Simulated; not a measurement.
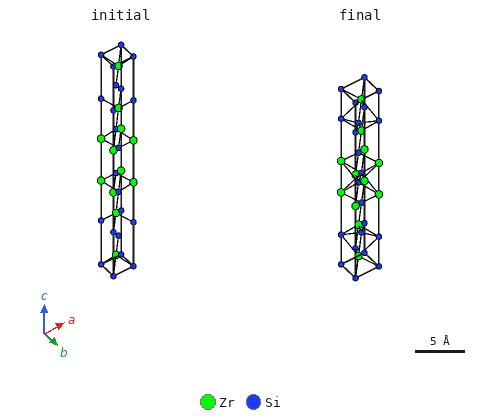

The structure of crystalline Zr₂Si₃ (built on the tetradymite_166 type) (coarse preliminary run) before (left) and after (right) a relaxation, at one scale.

The picture is a ball-and-stick view of the conventional cell (3 times the calculation's cell), seen from a free direction. Lengths and directions refer to the drawn axes.

Case: tetradymite type (R-3m, No. 166).

These are results of DFT PBE, scalar-relativistic, plane waves, PAW, not measurements.

The input:
```yaml
crystal:
  lattice:
    - [1.6954360974, 0.9788604872, 7.8592063307]
    - [-1.6954360974, 0.9788604872, 7.8592063307]
    - [0.0, -1.9577209744, 7.8592063307]
  atoms:
    - { symbol: Zr, position: [0.4, 0.4, 0.4] }
    - { symbol: Zr, position: [0.6, 0.6, 0.6] }
    - { symbol: Si, position: [0.0, 0.0, 0.0] }
    - { symbol: Si, position: [0.2095, 0.2095, 0.2095] }
    - { symbol: Si, position: [0.7905, 0.7905, 0.7905] }
basis:
  ecutwfc: 420
kpoints:
  mp_grid: { grid: [6, 6, 6] }
hamiltonian:
  xc: pbe
scf:
  occupations: { method: gaussian, width: 0.1 }
  lower_state_search: "off"
output:
  forces: true
  stress: true
  eigenvalues: true
relax:
  adjacent_minimum: "off"
  f_tol: 0.04
  max_steps: 70
  cell: { stress_tol: 0.4 }
```

Launched with:
```bash
dft run input.yaml --threads 1 --pin off --max-ram 2560MiB --backend cpu --events-out ev --progress --plain --runs-dir out
```

> Describe what moved and what it gained.

The largest moves relative to the cell, 0.79 Å, are those of Si4 and Si5. Si4 goes along −c. Largest moves by element: Si 0.79 Å, Zr 0.21 Å. Cell: a = b 3.391 → 3.962 Å (+16.8 %), c 23.578 → 19.729 Å (−16.3 %). Volume +14.2 %. Near-neighbour distances that change, for instance: Zr1–Si4 3.895 → 2.922 Å, Zr1–Zr1 3.391 → 3.962 Å, Si4–Si5 2.813 → 2.290 Å, Zr1–Si5 2.377 → 2.852 Å. New near contacts form: Si4–Si5 (2.81 → 2.29 Å), Zr1–Si4 (3.90 → 2.92 Å), Zr2–Si5 (3.90 → 2.92 Å). Bond angles that change, for instance: Zr1–Si3–Zr2 95.0° → 87.9°, Si3–Zr2–Si3 85.0° → 92.1°, Zr1–Si3–Zr1 85.0° → 92.1°. The space group stays R-3m (No. 166). Over 10 accepted moves (12 points after the start) the energy falls by 1141 meV per atom. The largest force component goes from 5.8 to 0.0069 eV/Å. Pressure: 42.47 GPa at the start and 0.01 GPa at the end. The SCF was repeated twice at an unchanged geometry on a basis and grid sized afresh for the cell, which shifted the energy by 4.9 meV per atom at most. Cost: 51 s on 1 thread of Arm Neoverse V1 (shared host), peak memory 0.38 GiB.
